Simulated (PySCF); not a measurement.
```yaml
atoms:
  - { symbol: N, position_ang: [-2.6629, 1.0858, 0.2941] }
  - { symbol: Si, position_ang: [-1.9195, -0.4266, -0.0761] }
  - { symbol: C, position_ang: [-0.0589, -0.4001, -0.0568] }
  - { symbol: C, position_ang: [1.1516, -0.3485, -0.0348] }
  - { symbol: Si, position_ang: [2.9980, -0.2864, -0.0072] }
  - { symbol: H, position_ang: [-2.5790, 1.8438, -0.3639] }
  - { symbol: H, position_ang: [-2.5899, 1.4452, 1.2322] }
  - { symbol: H, position_ang: [-2.3741, -1.3517, 0.9635] }
  - { symbol: H, position_ang: [-2.3554, -0.7560, -1.4340] }
  - { symbol: H, position_ang: [3.4320, 0.0736, 1.3465] }
  - { symbol: H, position_ang: [3.5149, -1.6071, -0.3772] }
  - { symbol: H, position_ang: [3.4444, 0.7273, -0.9684] }
```

Geometry: GFN2-xTB.

The calculation used PBE0/pcSseg-1, SCF density, gas phase, non-relativistic in PySCF 2.14.0.

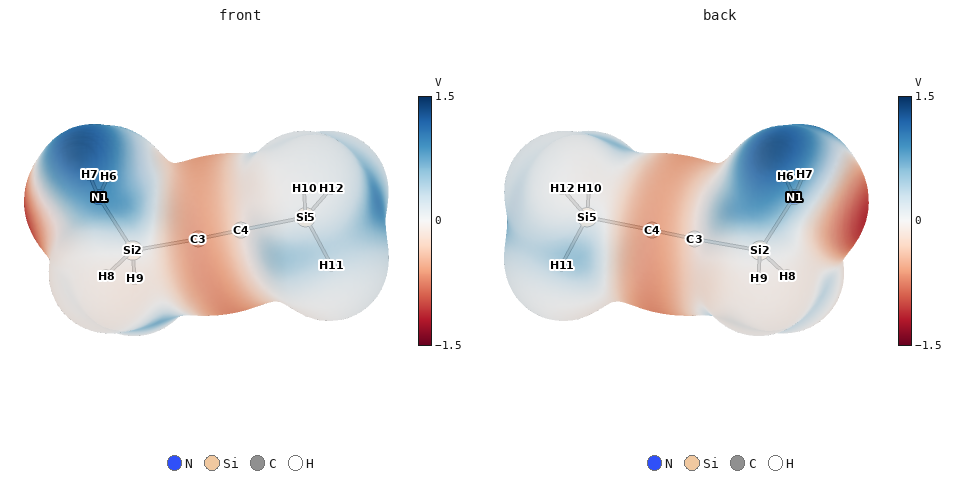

C2H7NSi2. The molecular electrostatic potential painted on the density surface at 0.001 e/bohr³, seen from the front and from behind; the colour scale runs from red (negative) to blue (positive).

Where is the surface potential most negative and most positive?

The most negative region (about −1.1 V) lies over N1, the most positive (about +1.3 V) over H6 and H7. N1 is a likely acceptor of a hydrogen bond.

What dipole moment does the calculation give?

Its dipole moment is 1.23 D.

The PBE0/pcSseg-1 NMR shielding run behind this (12 atoms in its input) took 28 s of wall time on one thread of Arm Neoverse N1, with a peak memory of 0.63 GiB. The host was shared with other jobs, which can slow a run.
